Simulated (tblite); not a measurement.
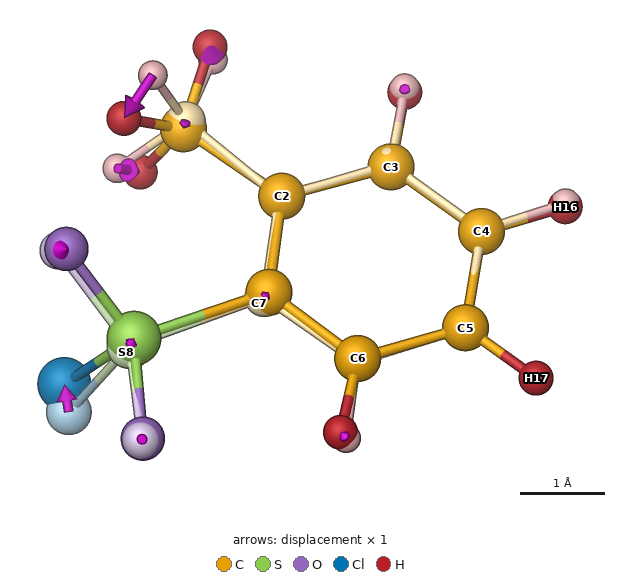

A relaxation of C7H7ClO2S. The starting structure is drawn faded, the final one solid; purple arrows show the displacements, at their true length. The two geometries are superimposed by the best rigid fit.

A ball-and-stick model, seen at a tilt.

All numbers below come from tblite, GFN2-xTB geometry optimisation, gas phase. 

Atoms of which element are displaced furthest, and by how much?

Hydrogen: up to 0.63 Å, against 0.34 Å for chlorine.

What happened in the run?

The atom that moves furthest after the best rigid fit is an H atom (0.63 Å). Largest moves by element: H 0.63 Å, Cl 0.34 Å, O 0.26 Å, S 0.11 Å, C 0.10 Å. Some distances before and after: C–C 1.422 → 1.393 Å, O–S 1.455 → 1.429 Å, C–C 1.399 → 1.379 Å, C–H 1.093 → 1.078 Å. Among the angles between lasting bonds that change: C–C–C 117.1° → 121.8°, C–C–H 118.7° → 122.3°, O–S–O 121.7° → 118.4°. Groups turn about C–C by about 30°. After 90 geometry steps the energy has fallen by 4.56 kcal/mol.
